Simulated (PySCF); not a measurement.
# Run report: SiH3, EPR calculation

SiH3, multiplicity 2, SMILES [SiH3], computed with UKS B3LYP, pcH-1 on H Si, non-relativistic, mean-field spin-orbit, GIAO (PySCF 2.14.0).

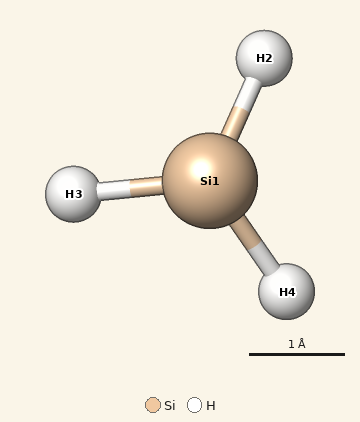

Fig. 1: The structure (ball-and-stick view, seen on its broad side; atoms are numbered from 1 in the order of the input).

**Input**
```
{"job": {"kind": "epr", "basis": "pcH-1"}, "charge": 0, "multiplicity": 2}
Si     0.017873    -0.024402     0.001402
H     -0.743232     0.179909     1.270773
H      1.478200    -0.198420     0.265382
H     -0.532694    -1.170196    -0.783787
```

The first line tells a small driver script what to run in PySCF; the rest is the geometry in Å.

Machine: 1 CPU thread, shared host.

Launch command:
```bash
OMP_NUM_THREADS=1 python <driver script> task.json out
```

**Log**
```
UKS, coarse grid
  cycle   1  E = -291.24200246  |g| = 1.12e-01
  cycle   2  E = -291.24521053  |g| = 5.75e-02
  cycle   3  E = -291.24603872  |g| = 8.35e-03
  cycle   4  E = -291.24607610  |g| = 1.57e-03
  cycle   5  E = -291.24607944  |g| = 3.72e-04
UKS, final grid
  cycle   1  E = -291.24608509  |g| = 2.01e-04
  cycle   2  E = -291.24608511  |g| = 1.27e-04
  cycle   3  E = -291.24608512  |g| = 2.78e-05
internal stability: stable
E = -291.24608512 Eh   <S^2> = 0.7514 (exact 0.7500)
g shifts (ppm)      1          2          3
  rmc          -121       -121       -121
  gc              7         43         43
  oz_so         -31       2292       2292
  total        -145       2213       2213
hyperfine (MHz)  atom isotope    a_iso     a_fc   dipolar eigenvalues
    0  29Si    -484.38    -485.42   -177.75     88.87     88.87
    1    1H      32.33      32.31     -9.70      1.21      8.49
    2    1H      32.34      32.31     -9.70      1.21      8.49
    3    1H      32.33      32.30     -9.70      1.21      8.49
```

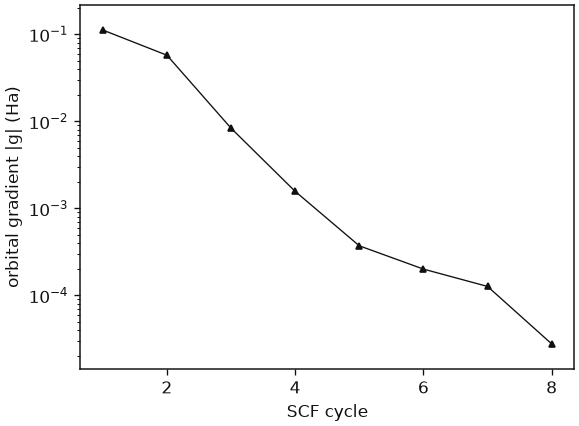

Fig. 2: Convergence of the self-consistent field: orbital gradient |g| against the SCF cycle. All cycles printed in the log are drawn one after another.

**Summary**

```json
{"quantity": "outcome", "value": "converged"}
{"quantity": "total energy", "value": "−291.246085 hartree"}
{"quantity": "⟨S²⟩", "value": "0.751"}
{"quantity": "isotropic g", "value": "2.0037"}
{"quantity": "wall time", "value": "2.6 s"}
{"quantity": "peak memory", "value": "0.45 GiB"}
```

Hardware used: one thread of Arm Neoverse V1. The machine was shared with other jobs.
